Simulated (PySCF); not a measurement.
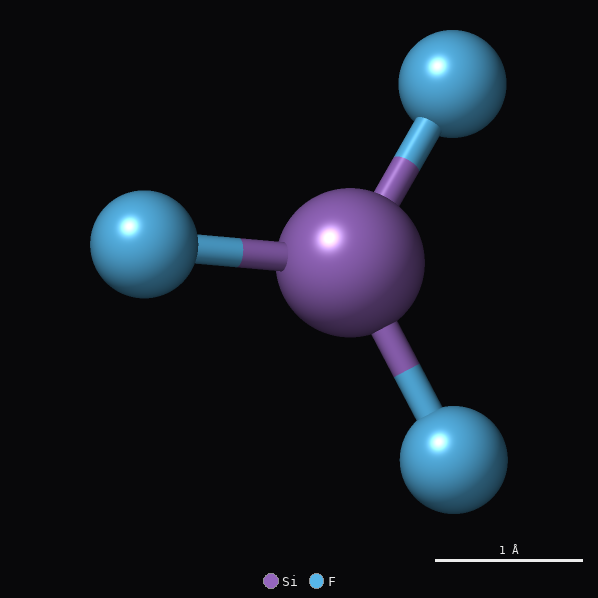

Ball-and-stick drawing of a structure. Every bond is drawn as one stick, whatever its order.

State: charge +1, singlet. The geometry was computed by an optimisation with PBE0/def2-TZVP.

What does the picture show?

Formula SiF3(+). The point group is D3h. All atoms lie on one plane. Coordination: 1 Si trigonal planar.

More results for the same structure follow; atom numbers are the same in all pictures, views and colours differ.

### Electronic properties

Level of theory: RKS-based PBE0, Si def2-TZVP, F def2-TZVP; non-relativistic; density fitting (PySCF 2.14.0).

**Estimate the mean static polarisability.**

16.2 bohr³.

**What is the HOMO–LUMO gap?**

10.80 eV.

**What is the ideal-gas entropy at 298 K (rigid rotor, harmonic)?**

270.4 J/(mol K).

**Estimate the harmonic zero-point energy.**

25.3 kJ/mol.

### Charges

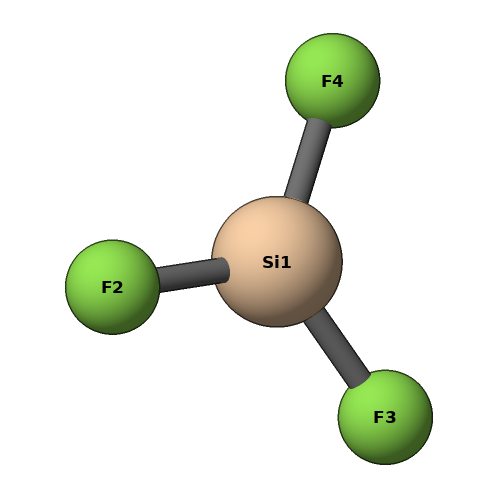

The questions are on Mulliken charges. Method: RKS-based PBE0, Si def2-TZVP, F def2-TZVP; non-relativistic; density fitting (PySCF 2.14.0).

List the Mulliken charges.

```
atom  value (e)
 Si1       1.24
  F2      −0.08
  F3      −0.08
  F4      −0.08
```

### Thermal motion

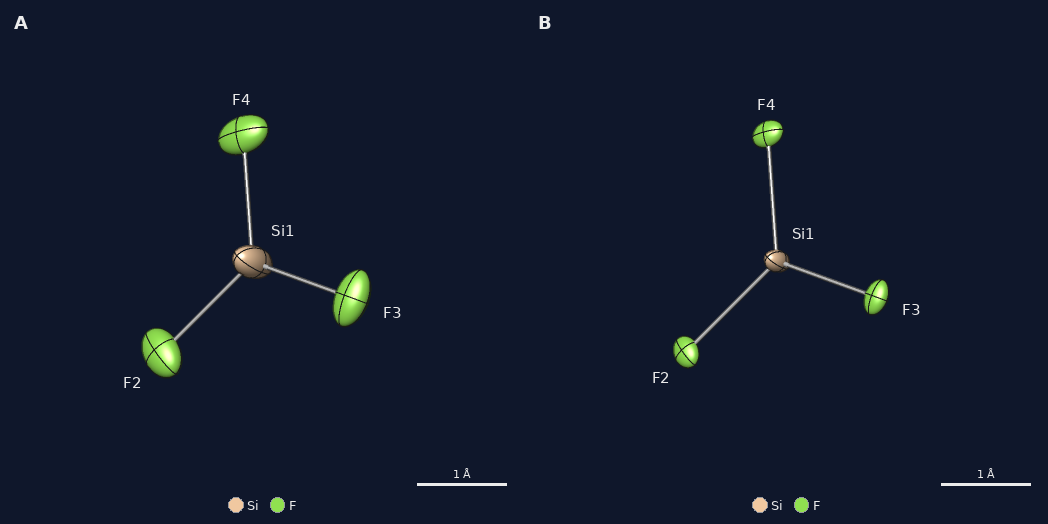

Displacement ellipsoids at the 50 % level, scaled by 3, from the internal vibrations of the free molecule (harmonic, no overall translation or rotation; no half-axis is drawn under 0.075 Å). Vibrations computed with RKS-based PBE0, Si def2-TZVP, F def2-TZVP; non-relativistic; density fitting (PySCF 2.14.0). One panel is for 298 K, the other for 900 K.

**Which panel is for 900 K?**

A.

**How much does the mean-square displacement of F4 grow, and why?**

U_eq goes from 0.0012 to 0.0029 Å², a factor of 2.4. Modes below kT (626 cm⁻¹ at 900 K) grow about in proportion to T, and the lowest lies at 307 cm⁻¹; the mean-square amplitude of a mode is its zero-point value times coth(ħω/2kT), which comes close to 1 only above about 3kT.

Mulliken values depend strongly on the basis set and can even reverse the polarity of a bond.

The PySCF run behind this (4 atoms in its input) took 9.2 s (wall time) on 4 threads (processor not recorded).
